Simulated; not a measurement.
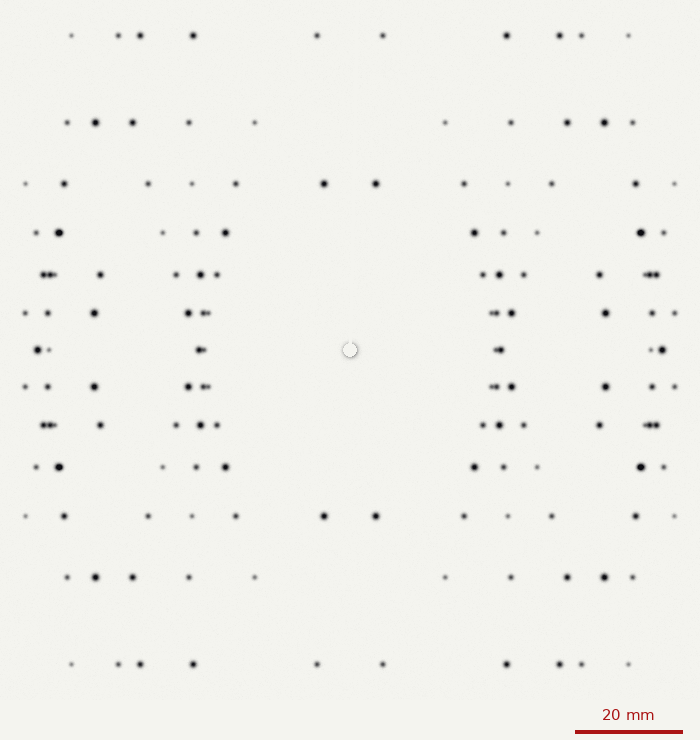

Simulated X-ray rotation photograph: Cu Kα radiation (λ = 1.5418 Å), cylindrical film of radius 57.3 mm unrolled, rotation axis vertical and normal to the beam, kinematic intensities without Lorentz or polarisation factors, the film spanning ±63° about the beam; spots down to d = 1.44 Å.

Question: What lattice repeat along the rotation axis do the layer lines give?

Answer: The first layer line lies 6.9 mm from the equator, so tan ν = 0.121, sin ν = 0.120 and the period is λ/sin ν = 12.88 Å. Further lines follow at 14.1, 22.1, 31.3, 42.8, 59.2 mm.

The crystal is Nd, space group P6_3/mmc (No. 194), a = 3.752 Å, c = 12.319 Å (hexagonal axes). Structure: the geometry relaxed at fixed volume with DFT r2SCAN, scalar-relativistic, plane waves, PAW.

Question: About which axis was it rotated?

Answer: About [101] (or an equivalent direction), whose length in the conventional cell is 12.877 Å.

A run of the r2SCAN fixed-volume relaxation behind this (4 atoms in its input) needed 1.9 min (wall time) on 8 threads (processor not recorded). The program was a development build.
